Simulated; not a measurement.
## Sc2NS2 MXene bilayer (AA) in a perpendicular field

What dipole does a perpendicular field induce in the Sc2NS2 MXene bilayer (AA)? A positive field points along +c.

Method: plane-wave DFT, PBE-D4, built-in PAW.

## 1. Starting point

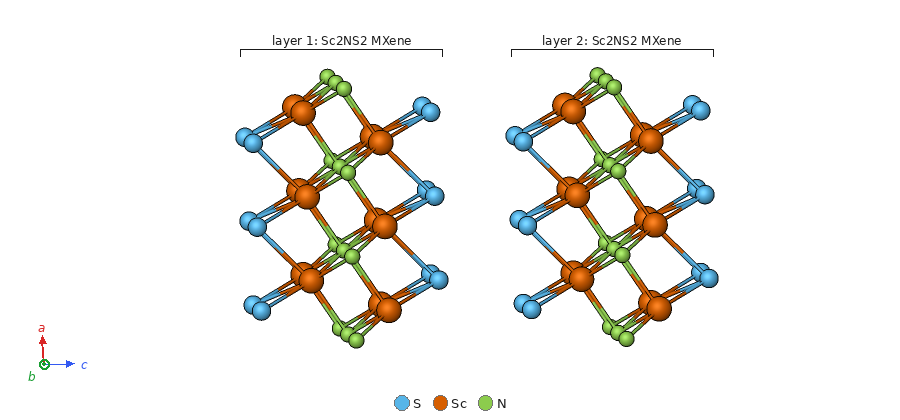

The starting structure, seen from the side, with the c axis across the page (sulfur blue, scandium orange, nitrogen green). 3×2×1 cells are drawn. Some periodic images of atoms are drawn too.

The cell holds 10 atoms: 4 S, 4 Sc and 2 N. Its edges and angles: a = 3.155 Å, b = 3.155 Å, c = 61.588 Å, α = 90.0°, β = 90.0°, γ = 120.0°. Regions: layer 1: Sc2NS2 MXene, 5 atoms (2 S, 2 Sc and 1 N); layer 2: Sc2NS2 MXene, 5 atoms (2 S, 2 Sc and 1 N). Vacuum lies along c.

## 2. Relaxation

The starting cell is a guess, so the in-plane lattice and the atoms are relaxed first, with the slab cut off from its images along the normal.

input.yaml reads:

```yaml
crystal:
  lattice:
    - [3.15458, 0.0, 0.0]
    - [-1.57729, 2.7319464183, 0.0]
    - [0.0, 0.0, 61.588326208]
  atoms:
    - { symbol: S, position: [0.3333333333, 0.6666666667, 0.3758829217] }
    - { symbol: Sc, position: [0.6666666667, 0.3333333333, 0.4055536149], spin: 1.0 }
    - { symbol: "N", position: [0.0, 0.0, 0.4257638284] }
    - { symbol: Sc, position: [0.3333333333, 0.6666666667, 0.445974042], spin: 1.0 }
    - { symbol: S, position: [0.6666666667, 0.3333333333, 0.4756447351] }
    - { symbol: S, position: [0.3333333333, 0.6666666667, 0.5243552649] }
    - { symbol: Sc, position: [0.6666666667, 0.3333333333, 0.554025958], spin: 1.0 }
    - { symbol: "N", position: [0.0, 0.0, 0.5742361716] }
    - { symbol: Sc, position: [0.3333333333, 0.6666666667, 0.5944463851], spin: 1.0 }
    - { symbol: S, position: [0.6666666667, 0.3333333333, 0.6241170783] }
  periodic: [true, true, false]
magnetization:
  spin_polarized: true
kpoints:
  mp_grid: { grid: [12, 12, 1] }
hamiltonian:
  xc: pbe
  dispersion: d4
scf:
  occupations: { method: fermi_dirac, width: 0.05 }
  convergence: { dr2_threshold: 1.0e-09 }
relax:
  f_tol: 0.004
  max_steps: 90
  cell: {}
output:
  write_potential: true
  write_density: true
  volumetric_format: npy
```

Run with:

```console
$ dft run input.yaml --threads 4 --pin off --max-ram 12288MiB --backend cpu --events-out ev --progress --plain --runs-dir out
```

Numbers of over 12 decimals in the logs are rounded to 6 here.

What it wrote:

```text
Warning: relax.cell: scf.convergence.dr2_threshold = 1e-9 eV is looser than the 1.56372302043e-10 eV advised for a relaxation that steers and ends on the stress (1e-10 eV for each atom of the cell: 10, times the square of relax.cell.stress_2d_tol = 0.05 N/m over 25.3 Å (the atoms' height at the walk's start and 5 Å past either face), 1.977e-2 GPa, over a crystal's default 0.05). What an SCF threshold leaves in a stress goes as its square root, and in the free energy as the threshold itself, and one threshold admits the most on a small cell: [figures from the program's tests cut] Set scf.convergence.dr2_threshold to 1.56372302043e-10 eV or tighter. [rest of the remark cut]
Engine: dft, x86_64-unknown-linux-gnu
Pseudopotentials: kind: paw
Pseudopotential: S, paw, valence charge 6, recommended cutoff 420 eV (normal), S.paw
Pseudopotential: Sc, paw, valence charge 11, recommended cutoff 420 eV (normal), Sc.paw
Pseudopotential: N, paw, valence charge 5, recommended cutoff 420 eV (normal), N.paw
Functional definition: PBE
  parameter kappa = 0.804
  parameter beta = 0.066725
  exchange = pbe_x(kappa = kappa, mu = beta*pi^2/3)
  correlation = pbe_c(beta = beta)
Crystal: 10 atoms, lattice volume = 530.777 Å³
Basis set: ecut = 420 eV, 10261 PW (Γ), exchange–correlation on 48×48×864 points (8 copies of the dense FFT grid, shifted against one another)
Bands: 51, of which v1, the nominal top of the filled ones, is band 39 counted from 1 (38 counted from 0)
Symmetry: 12 space group operations
Space group: P-3m1 (ITA 164), of the structure as read, at distance tolerance 8.1e-5 Å
Magnetic group: BNS 164.85 (UNI 1315), of the structure as read, at distance tolerance 8.1e-5 Å
k-points: 19 of 144
Non-local potential: S, projectors of the file, l = 0: 2, l = 1: 2, l = 2: 2
Non-local potential: Sc, projectors of the file, l = 0: 3, l = 1: 2, l = 2: 3, l = 3: 1
Non-local potential: N, projectors of the file, l = 0: 2, l = 1: 2, l = 2: 1
PAW form: soft (Blöchl's): semilocal exchange-correlation on the pseudo side does not see the compensation charge
PAW one-centre angular grid: S, 110 points (default); XC on 64 Gauss nodes
PAW one-centre angular grid: Sc, 590 points (default); XC on 64 Gauss nodes
PAW one-centre angular grid: N, 110 points (default); XC on 64 Gauss nodes
Initial density: superposition of atomic densities (neutral atoms: chi_scale 0, normalization atom)
Starting moments: Σ|m| = 4 μB on 4 of 10 sites
Initial wavefunctions: pseudopotential atomic-orbital guess
Functional: x = pbe(κ = 0.804, μ = 0.219515), c = pbe(β = 0.066725)
SCF iter   1: F=—  HF=-12941.538689 eV  |F-HF|=—  |Δ(HF+E_count)|=         —  Δρ=3.27e-2 (↑3.27e-2 ↓2.97e-2)  dr2=3.23e1  dr2_m=8.63e-1  M=1.099 μB ∫|m|=1.414 μB  β_m=0.30  ethr=3.10e-3  ⟨swp⟩=11.6  Hψ=12170  notcnv=0  defer=33
Mixer restart at iter 1: flushing history
preconditioner: auto → LDOS  [metal: Δε(μ)=0.005 eV  Ē_g=9.131 eV  σ=0.050 eV  W_gap=0.02  n_scr=38 (ndim 8)  ℏωp=10.9 eV  f_vac=0.690  D(μ)=6.13/eV (n_scr^D=28)]
spin=Collinear: LDOS preconditioning applied to the charge; magnetization (m = ρ↑ − ρ↓) channel mixes plain (no charge-response kernel on spin).
SCF iter   2: F=—  HF=-12935.556882 eV  |F-HF|=—  |Δ(HF+E_count)|=    5.98e0  Δρ=1.52e-2 (↑1.52e-2 ↓1.19e-2)  dr2=3.04e0  dr2_m=5.14e-1  M=0.682 μB ∫|m|=1.105 μB  β_m=0.37  ethr=3.10e-3  ⟨swp⟩=4.5  Hψ=4442  notcnv=0  defer=174
SCF iter   3: F=—  HF=-12935.479377 eV  |F-HF|=—  |Δ(HF+E_count)|=   7.75e-2  Δρ=8.70e-3 (↑8.70e-3 ↓7.19e-3)  dr2=3.74e-1  dr2_m=1.87e-1  M=0.447 μB ∫|m|=0.803 μB  β_m=0.61  ethr=3.10e-3  ⟨swp⟩=3.3  Hψ=3871  notcnv=0  defer=192
SCF iter   4: F=—  HF=-12935.826444 eV  |F-HF|=—  |Δ(HF+E_count)|=   3.47e-1  Δρ=2.47e-3 (↑2.47e-3 ↓1.84e-3)  dr2=3.78e-2  dr2_m=1.63e-2  M=0.205 μB ∫|m|=0.389 μB  β_m=0.65  ethr=4.79e-4  ⟨swp⟩=3.6  Hψ=4158  notcnv=0  defer=192
SCF iter   5: F=—  HF=-12935.859408 eV  |F-HF|=—  |Δ(HF+E_count)|=         —  Δρ=7.79e-4 (↑7.79e-4 ↓7.33e-4)  dr2=5.56e-4  dr2_m=2.59e-3  M=0.051 μB ∫|m|=0.142 μB  β_m=0.65  ethr=4.85e-5  ⟨swp⟩=3.5  Hψ=4524  notcnv=0  defer=192
SCF iter   6: F=—  HF=-12935.862336 eV  |F-HF|=—  |Δ(HF+E_count)|=   2.93e-3  Δρ=3.98e-4 (↑3.47e-4 ↓3.98e-4)  dr2=4.13e-4  dr2_m=6.28e-4  M=0.026 μB ∫|m|=0.077 μB  β_m=0.82  ethr=7.13e-7  ⟨swp⟩=3.9  Hψ=4793  notcnv=0  defer=192
SCF iter   7: F=—  HF=-12935.863333 eV  |F-HF|=—  |Δ(HF+E_count)|=   9.97e-4  Δρ=2.25e-4 (↑2.25e-4 ↓9.74e-5)  dr2=5.09e-4  dr2_m=8.31e-5  M=0.009 μB ∫|m|=0.026 μB  β_m=0.72  ethr=5.30e-7  ⟨swp⟩=2.9  Hψ=3892  notcnv=0  defer=192
SCF iter   8: F=—  HF=-12935.863360 eV  |F-HF|=—  |Δ(HF+E_count)|=   2.69e-5  Δρ=5.17e-5 (↑5.17e-5 ↓4.12e-5)  dr2=4.55e-6  dr2_m=9.47e-6  M=0.003 μB ∫|m|=0.008 μB  β_m=0.80  ethr=5.30e-7  ⟨swp⟩=3.0  Hψ=3934  notcnv=0  defer=192
SCF iter   9: F=—  HF=-12935.863357 eV  |F-HF|=—  |Δ(HF+E_count)|=   3.46e-6  Δρ=1.14e-5 (↑8.53e-6 ↓1.14e-5)  dr2=2.71e-6  dr2_m=3.02e-7  M=0.000 μB ∫|m|=0.001 μB  β_m=0.78  ethr=5.83e-9  ⟨swp⟩=3.8  Hψ=4734  notcnv=0  defer=192
SCF iter  10: F=—  HF=-12935.863357 eV  |F-HF|=—  |Δ(HF+E_count)|=   3.08e-7  Δρ=3.40e-6 (↑2.46e-6 ↓3.40e-6)  dr2=1.55e-7  dr2_m=3.44e-8  M=0.000 μB ∫|m|=0.001 μB  β_m=0.81  ethr=3.48e-9  ⟨swp⟩=3.3  Hψ=3928  notcnv=0  defer=192
SCF iter  11: F=—  HF=-12935.863357 eV  |F-HF|=—  |Δ(HF+E_count)|=   9.55e-8  Δρ=1.19e-6 (↑1.19e-6 ↓1.09e-6)  dr2=1.22e-8  dr2_m=4.66e-9  M=0.000 μB ∫|m|=0.000 μB  β_m=0.85  ethr=1.99e-10  ⟨swp⟩=3.4  Hψ=4049  notcnv=0  defer=192
SCF iter  12: F=—  HF=-12935.863357 eV  |F-HF|=—  |Δ(HF+E_count)|=   1.97e-8  Δρ=7.27e-7 (↑6.99e-7 ↓7.27e-7)  dr2=4.16e-9  dr2_m=1.97e-9  M=0.000 μB ∫|m|=0.000 μB  β_m=0.92  ethr=1.57e-11  ⟨swp⟩=3.6  Hψ=4232  notcnv=0  defer=192
SCF iter  13: F=—  HF=-12935.863357 eV  |F-HF|=—  |Δ(HF+E_count)|=   1.06e-8  Δρ=4.48e-7 (↑4.00e-7 ↓4.48e-7)  dr2=1.09e-9  dr2_m=7.71e-10  M=0.000 μB ∫|m|=0.000 μB  β_m=0.96  ethr=5.33e-12  ⟨swp⟩=3.1  Hψ=3879  notcnv=0  defer=192
SCF iter  14: F=—  HF=-12935.863357 eV  |F-HF|=—  |Δ(HF+E_count)|=   1.40e-9  Δρ=2.04e-7 (↑2.04e-7 ↓1.82e-7)  dr2=2.88e-10  dr2_m=1.41e-10  M=0.000 μB ∫|m|=0.000 μB  β_m=0.97  ethr=1.28e-12  ⟨swp⟩=8.4  Hψ=14192  notcnv=0
SCF iter  15: F=-12935.863357 eV  HF=-12935.863357 eV  |F-HF|=0.00e0  |Δ(HF+E_count)|=   1.27e-9  Δρ=7.72e-8 (↑7.72e-8 ↓7.60e-8)  dr2=1.17e-10  dr2_m=9.63e-12  M=0.000 μB ∫|m|=0.000 μB  ethr=1.00e-12  ⟨swp⟩=9.3  Hψ=11537  notcnv=0
[...]
relax step  11: F+E_penalty+E_count = -12936.50991828 eV  Δ(F+E_penalty+E_count) = -4.295e-5 eV  max|allowed force component| = 3.404e-3 eV/Å  Δτ_max = 0.0024 Å  P = -0.007 N/m  Ω = 579.709 Å³  energy of the carried Pulay correction = -1.996e-4 eV  fix = [c, alpha, beta]  reactions: c -0.000 N/m  (8 SCF iters, accepted)
iter 1 solved again at ethr=8.98e-8 eV; its pass at ethr=3.10e-3 eV (dr2=7.01e-5 eV) is discarded
SCF iter   1: F=—  HF=-12936.510067 eV  |F-HF|=—  |Δ(HF+E_count)|=         —  Δρ=1.45e-6 (↑1.45e-6 ↓1.45e-6)  dr2=9.84e-9  dr2_m=2.09e-12  M=0.000 μB ∫|m|=0.000 μB  β_m=0.65  ethr=8.98e-8  ⟨swp⟩=6.6  Hψ=20386  notcnv=0
eigensolver tolerance schedule: the retry pair's looser diagonalisation over-reported the residual by 7120.63 of it (diagonalisation noise at 0.26 of the residual, at the tolerance the schedule requests for it); recorded, not acted on — ethr = c·dr2/N_el stays at c = 1.0e-1
preconditioner: auto → LDOS  [metal: Δε(μ)=0.049 eV  Ē_g=7.907 eV  σ=0.050 eV  W_gap=0.24  n_scr=34 (ndim 8)  ℏωp=10.5 eV  f_vac=0.702  D(μ)=4.71/eV (n_scr^D=22)]
spin=Collinear: LDOS preconditioning applied to the charge; magnetization (m = ρ↑ − ρ↓) channel mixes plain (no charge-response kernel on spin).
SCF iter   2: F=—  HF=-12936.510100 eV  |F-HF|=—  |Δ(HF+E_count)|=   3.29e-5  Δρ=6.07e-7 (↑6.06e-7 ↓6.07e-7)  dr2=9.46e-9  dr2_m=6.99e-13  M=0.000 μB ∫|m|=0.000 μB  β_m=0.41  ethr=1.26e-11  ⟨swp⟩=6.2  Hψ=7538  notcnv=0
SCF iter   3: F=—  HF=-12936.510100 eV  |F-HF|=—  |Δ(HF+E_count)|=   1.44e-7  Δρ=4.64e-7 (↑4.64e-7 ↓4.64e-7)  dr2=1.30e-9  dr2_m=5.86e-13  M=0.000 μB ∫|m|=0.000 μB  β_m=0.71  ethr=1.21e-11  ⟨swp⟩=2.3  Hψ=2623  notcnv=0
SCF iter   4: F=-12936.510102 eV  HF=-12936.510102 eV  |F-HF|=3.18e-8  |Δ(HF+E_count)|=   1.84e-6  Δρ=8.48e-8 (↑8.43e-8 ↓8.48e-8)  dr2=2.41e-10  dr2_m=9.49e-14  M=-0.000 μB ∫|m|=0.000 μB  ethr=1.28e-12  ⟨swp⟩=14.4  Hψ=16094  notcnv=0
the starting moments were not kept: the SCF closed with an absolute magnetisation of 1.5e-6 μB, where they sum to 4 μB in size (4 sites). That is at most 0.1 of that sum. Measured as dr2_m measures the in/out step, that magnetisation stands 1.6e-13 eV from none, at or under the dr2_threshold of 1.0e-9 eV: it is no larger than a step whose dr2_m would equal this threshold.
SCF 12 converged in 4 iterations: F = -12936.510102 eV  dr2 = 2.41e-10
relax step  12: F+E_penalty+E_count = -12936.51010196 eV  Δ(F+E_penalty+E_count) = -1.837e-4 eV  max|allowed force component| = 3.404e-3 eV/Å  Δτ_max = 0.0000 Å  P = -0.006 N/m  Ω = 579.709 Å³  fix = [c, alpha, beta]  reactions: c -0.000 N/m  stress off target by 5.51e-3 N/m on what of the cell is left free  SCF on the basis re-selected at this cell (its energy is not comparable with the rows above)  (4 SCF iters)
basis re-selected at this cell: Δ(F+E_penalty+E_count) = -1.837e-4 eV, ΔP = +0.001 N/m vs the last step (what re-selecting the basis moved, of the pressure what is left beyond the Pulay correction that the steps carried, after the strain that the cell walked since its last selection, with what the two solves' SCF thresholds leave and, on support functions, any second-order correction that the steps lacked; it is no m [...]
WARN: The input density's exchange-correlation potential varies sharply where the density is thin. Do not read a vacuum level from v_tot or v_xc, or from such a field of the output density. On a cell that repeats whose density bears no net charge and no dipole along the vacuum's axis use v_es (v_loc + v_h of the components); under efield.dipole_correction with no amplitude use v_es + v_field, which holds any external [...]
SCF converged after 4 iterations
Magnetization: -0.0000 μB (39.0000 up, 39.0000 down)
Absolute magnetization: 0.0000 μB (∫|ρ↑−ρ↓|, with the PAW one-centre terms)
Spin contamination: 0.0000 ħ² per cell (⟨S²⟩ above its minimum at these occupations)
Per-site moments (μB) at R_I (Å): [(-2.670973746229224e-7, 1.044043), (-6.986720142407939e-9, 0.942009), (-7.620919996683638e-9, 0.942009), (8.399626873484114e-9, 0.944173), (2.624121916946311e-7, 1.040650), (2.6241219169958043e-7, 1.040650), (8.399626883201278e-9, 0.944173), (-7.620919981221614e-9, 0.942009), (-6.986720197531697e-9, 0.942009), (-2.6709737460434457e-7, 1.044043)]
Free energy (F): -12936.510102 eV
Harris-Foulkes:  -12936.510102 eV  (|F-HF|=3.18e-8)
Internal energy: -12936.470443 eV  (E = F + TS)
E sigma→0 (E₀):  -12936.490273 eV
Entropy (-TS):   -0.039659 eV (-3.966 meV/atom)
Fermi energy:    -6.794312 eV
--- Per-component energies (eV) ---
  E_band       = -1776.067614
  E_kinetic    = 1739.759242
  E_local      = -579050.684689  (includes V_loc(G=0)·N_el)
  E_nonlocal   = 527.076253
  E_hartree    = 288276.169030
  E_xc         = -932.663693
  E_vxc        = -1028.070854  (∫ρ·V_xc dr)
  E_paw        = -6473.871798  (= ΣΔE_a)
  E_vpaw       = -516.488280  (= ΣTr[D̂ρ^β])
  E_aug_tail   = 0.000225  (compensation charges beyond the density's cutoff)
  E_ewald      = 282980.892161
  E_disp       = -3.147175  (pairwise vdW)
  E_smearing   = -0.039659  (= −TS)
  E_closure    = 0.000000  (closes the sum)
  Σ components = -12936.510102   (vs F -12936.510102, Δ=0.00e0)
--- Forces (eV/Å), atoms counted from 1 ---
  atom   1  S      0.00000000     0.00000000     0.00034306
  atom   2  Sc     0.00000000    -0.00000000     0.00291146
  atom   3  N      0.00000000     0.00000000    -0.00069069
  atom   4  Sc     0.00000000     0.00000000    -0.00340352
  atom   5  S      0.00000000    -0.00000000     0.00052925
  atom   6  S      0.00000000     0.00000000    -0.00052925
  atom   7  Sc     0.00000000    -0.00000000     0.00340352
  atom   8  N     -0.00000000    -0.00000000     0.00069069
  atom   9  Sc    -0.00000000     0.00000000    -0.00291146
  atom  10  S      0.00000000    -0.00000000    -0.00034306
  max |Σ_I F_I| component: 2.31e-17 eV/Å
--- 2D stress c σ (N/m, compression-positive) ---
       -0.005511       0.000000      -0.000000
        0.000000      -0.005511       0.000000
       -0.000000       0.000000      -0.000000
  P = ½ c Tr σ = -0.0055 N/m
--- Band table (eV; the first three rows and the last of 38) ---
  k-point 0 ↑: bands = [... 35 lower, -6.4931, -5.8046, -5.8046, -5.7603, -5.7603, -4.2955, -4.1958, -4.1958, ... 8 higher]
  k-point 1 ↑: bands = [... 35 lower, -6.5346, -6.3526, -6.3060, -6.0081, -5.9597, -4.3880, -4.3347, -4.0814, ... 8 higher]
  k-point 2 ↑: bands = [... 35 lower, -6.9436, -6.7334, -6.6714, -6.3669, -6.3099, -4.8188, -4.7439, -3.7996, ... 8 higher]
  k-point 18 ↓: bands = [... 35 lower, -8.8792, -8.1817, -8.1817, -8.0758, -8.0758, -3.5024, -3.5005, -3.5005, ... 8 higher]
  the weakly bound empty levels are not read free of the cell's end (no_gap_told)
--- Relaxed structure (10 steps of the walk, 10 accepted, 2 SCFs on fresh bases) ---
  F+E_penalty+E_count = -12936.51010196 eV   max|allowed force component| = 3.404e-3 eV/Å   (the final SCF, on the basis selected at the relaxed cell)
  cell:  # Å, volume = 579.7090 Å³
    - [3.296784, 0, 0]
    - [-1.648392, 2.855099, 0]
    - [0, 0, 61.588326208]
  atoms:
    - { symbol: S, position: [0.333333, 0.666667, 0.380271] }
    - { symbol: Sc, position: [0.666667, 0.333333, 0.407359] }
    - { symbol: N, position: [8.688105582321476e-19, 1.7376211164642956e-18, 0.427847] }
    - { symbol: Sc, position: [0.333333, 0.666667, 0.448488] }
    - { symbol: S, position: [0.666667, 0.333333, 0.475372] }
    - { symbol: S, position: [0.333333, 0.666667, 0.524628] }
    - { symbol: Sc, position: [0.666667, 0.333333, 0.551512] }
    - { symbol: N, position: [-8.688105582321478e-19, -1.7376211164642945e-18, 0.572153] }
    - { symbol: Sc, position: [0.333333, 0.666667, 0.592641] }
    - { symbol: S, position: [0.666667, 0.333333, 0.619729] }
```

Wall time 4.6 min (4 threads of Intel Xeon Platinum 8488C (Sapphire Rapids), shared host); peak memory 1.9 GiB; 17 min of CPU time.

Relaxation path:

```csv
step,energy less that of the first step (eV),largest force component (eV/Å),volume (Å³)
1,0.0000,1.2733,530.78
2,-0.5463,0.6721,576.93
3,-0.5545,0.6504,581.84
4,-0.6284,0.0454,579.41
5,-0.6292,0.0355,578.54
6,-0.6295,0.0153,578.79
7,-0.6295,0.0045,578.77
8,-0.6295,0.0028,578.76
9*,-0.6466,0.0028,578.76
10,-0.6465,0.0044,579.86
11,-0.6466,0.0034,579.71
12*,-0.6467,0.0034,579.71
```

Relaxation steps marked * repeat the geometry before them on a plane-wave basis chosen anew for their cell, so energy and pressure can jump there.

Forces are held to the 12 operations that the run works with; a distortion that breaks them can't arise in this run.

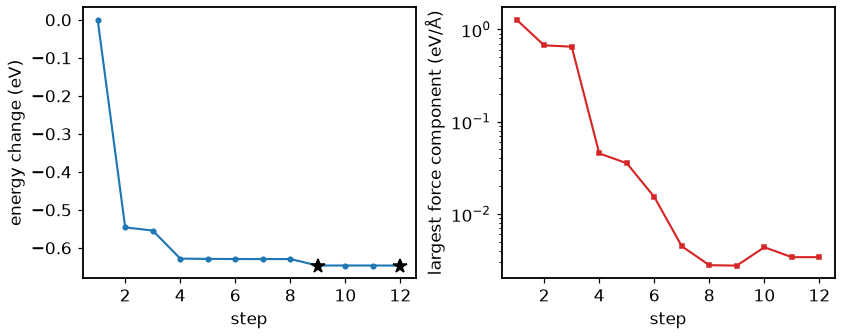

Energy and largest force along the relaxation. Stars mark steps on a basis chosen anew.

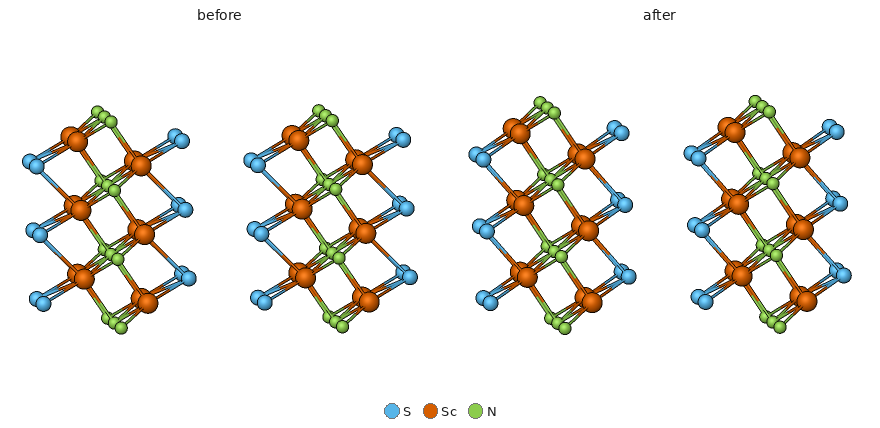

The structure before and after the relaxation, drawn at the same scale.

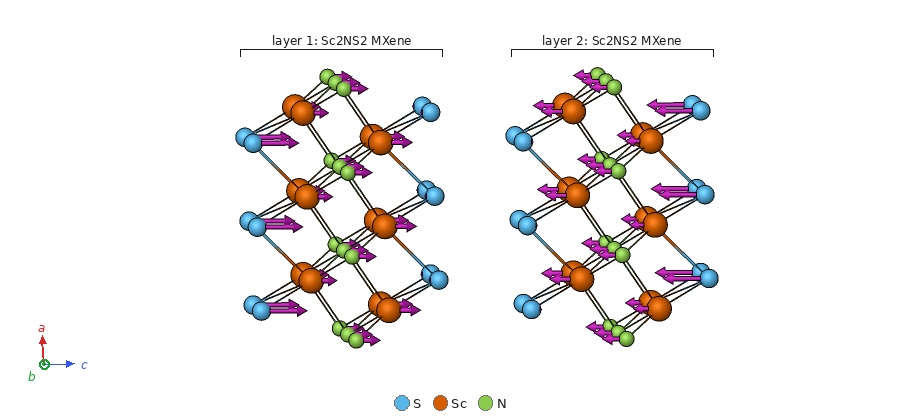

Displacements in the relaxation, exaggerated, measured against the changing cell; the longest in the cell stands for 0.27 Å. 3×2×1 cells are drawn. Some periodic images of atoms are drawn too.

```csv
cell as run,before,after,change
a (Å),3.155,3.297,+4.5 %
b (Å),3.155,3.297,+4.5 %
```

The atoms that moved most (Å, along periodic axes as changes of fractional coordinates times the final cell, across vacuum about the mean position):

```csv
atom,dx,dy,dz,length
S1,0.000,0.000,0.270,0.270
S10,0.000,0.000,-0.270,0.270
Sc7,0.000,0.000,-0.155,0.155
Sc4,0.000,0.000,0.155,0.155
N8,0.000,0.000,-0.128,0.128
N3,0.000,0.000,0.128,0.128
Sc9,0.000,0.000,-0.111,0.111
Sc2,0.000,0.000,0.111,0.111
```

This step gave:

```yaml
energy_at_zero_smearing: -12936.4903 eV
```

The lattice constant a goes from 3.155 to 3.297 Å.

[end of part 1 of 4]

[Logs are printed without paths, hosts, clocks, repeated set-up lines and the standing remarks that a program may print on its own settings, such as how far it seeks lower states.]

[Hosts, paths, dates, database ids (printed as entryN), source tags and the programs' standing remarks are cut or masked in the printed files.]

[Maps of the electrostatic potential energy from the program leave out the sawtooth potential of an applied field or a dipole correction, so their vacuum need not be flat; planar profiles and work functions include it.]
